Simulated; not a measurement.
# AlClH4OSi2: what the fields show

The calculation's input:

```
crystal:
  periodic: [false, false, false]
  atoms:
    - {symbol: Al, position_ang: [-0.797552, 0.174950, -1.235132]}
    - {symbol: Cl, position_ang: [-2.391268, 1.399743, -1.918935]}
    - {symbol: O, position_ang: [1.331776, -1.461716, -0.321190]}
    - {symbol: Si, position_ang: [1.219393, 0.149131, 0.195130]}
    - {symbol: Si, position_ang: [0.172195, -2.094844, -1.383536]}
    - {symbol: H, position_ang: [1.111800, 0.213443, 1.680985]}
    - {symbol: H, position_ang: [2.446233, 0.905444, -0.187393]}
    - {symbol: H, position_ang: [0.821531, -2.576016, -2.636656]}
    - {symbol: H, position_ang: [-0.512741, -3.267650, -0.768016]}
basis:
  gaussian: {orbitals: def2-TZVPD}
output: {forces: true, orbitals: {seedname: orbitals}}
hamiltonian: {xc: {name: PBE0}}
```

Command:

```sh
dft run input.yaml --threads 2 --pin off --max-ram 4350MiB --events-out events.jsonl --progress --plain --runs-dir runs
```

Geometry: B3LYP/6-31G*.

Computed with isolated molecule in a Gaussian basis; Kohn-Sham density functional theory, functional PBE0.

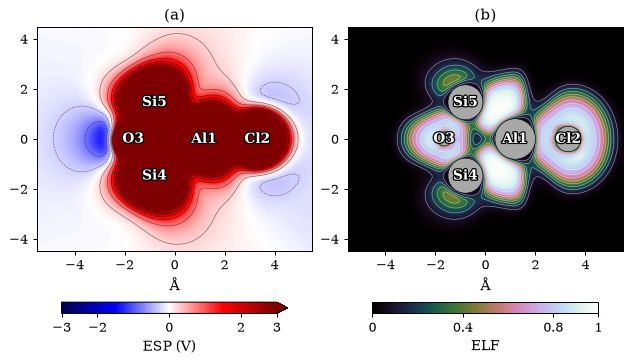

Figure 1. (a) molecular electrostatic potential; (b) electron localisation function on the plane of atoms Cl2, Al1 and Si5. Grey discs cover the atomic cores in the ELF map.

Describe what can be read from this map.

Atoms in the plane: Al, Cl, O and Si.
Si–O (1.70 Å): the ELF peaks at about 0.85 between the atoms (a shared but strongly polarised pair).
Al–Cl (2.12 Å): the ELF peaks at about 0.85 in the valence shell of Cl, 0.9 Å from its nucleus, and is about 0.80 at the midpoint.
Al–Si (2.47 Å): the ELF peaks at about 0.95 between the atoms (a covalent bond).
The ELF also peaks beside Cl2 and O3, away from the bonds: lone-pair regions.
In this plane, outside the dense part of the molecule, the potential is most negative (−1.3 V) near O3.

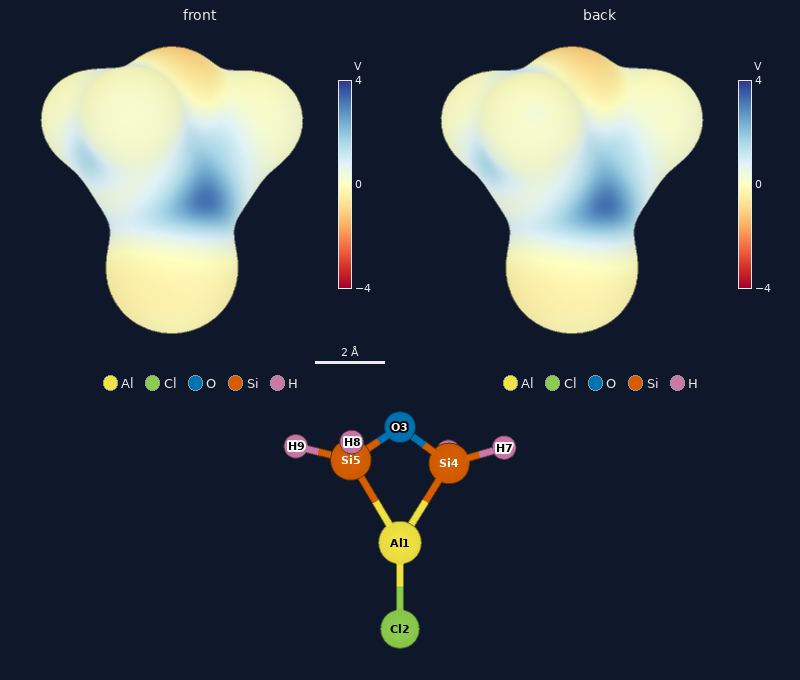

Figure 2. The electrostatic potential painted on the density surface at 0.002 e/bohr³, seen from the front and from behind; red is negative and blue positive. The bare structure is drawn below in the same view.

Describe the electrostatic potential map.

The most negative region (about −1.0 V) lies over O3, the most positive (about +3.1 V) over Al1. O3 is a likely acceptor of a hydrogen bond.

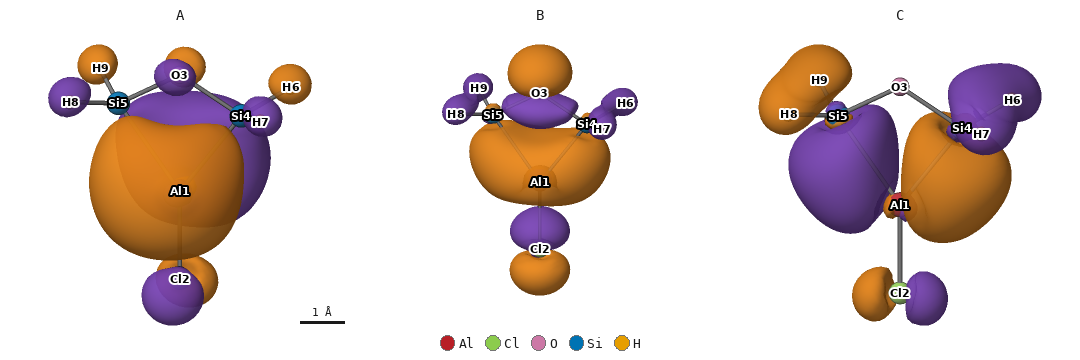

Figure 3. Three frontier orbitals at ±0.08 Å⁻³ᐟ² (orange and purple are the two phases), in no order.

Order the three orbitals by energy and name them.

B is the HOMO−1 (−8.28 eV). It lies mainly on O3 (about 30 %), Al1 (about 25 %), Si4 (about 15 %), Si5 (about 15 %) and Cl2 (about 10 %). C is the HOMO (−6.86 eV). It lies mainly on Si4 (about 25 %), Si5 (about 25 %) and Al1 (about 25 %). A is the LUMO (−2.46 eV). Its weight (Hirshfeld) is mainly on Al1 (about 60 %), Si4 (about 15 %), Si5 (about 15 %) and Cl2 (about 5 %).

What is the HOMO–LUMO gap?

4.40 eV between the orbital energies.

Run time: the run behind this (9 atoms in its input) took 15 s of wall time on 2 threads of Arm Neoverse V1. The host was shared with other jobs. The program was a development build.
